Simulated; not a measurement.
# Layer-resolved density of states of Nb₂CCl₂ MXene monolayer

The density of states of Nb₂CCl₂ MXene monolayer, projected onto the atoms of each layer (PBE-D3(BJ), 18 × 18 k-points in the plane). Symbols along the top name the layers, the dashed line is the Fermi level. The brightest or darkest 1 % of values share one colour.

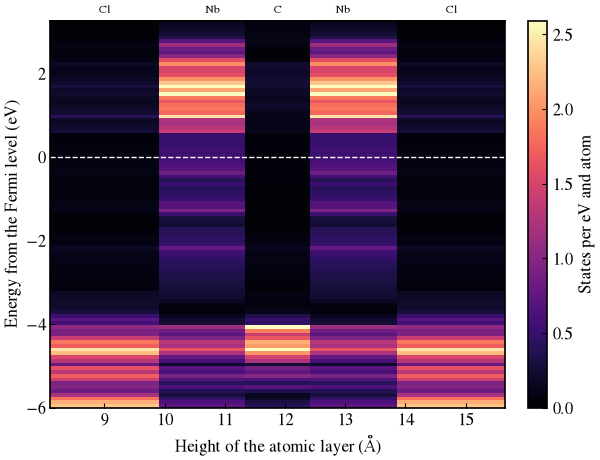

Within 1 eV of the Fermi level the Nb layers at 10.8 and 13.0 Å have the most states, 0.77 per eV and atom, and the C layer at 11.9 Å the fewest, 0.07. Only some of the empty bands were computed, so the map stops below the last of them and may lack states near its top. Whether such a sheet can be made isn't tested here.

Cost of the run (SCF, bands and DOS, PBE-D3(BJ), Nb2CCl2, 5 atoms, k-mesh 18×18×1, cutoff 420 eV): 18 s of wall time on 2 threads of Arm Neoverse V2, shared host.
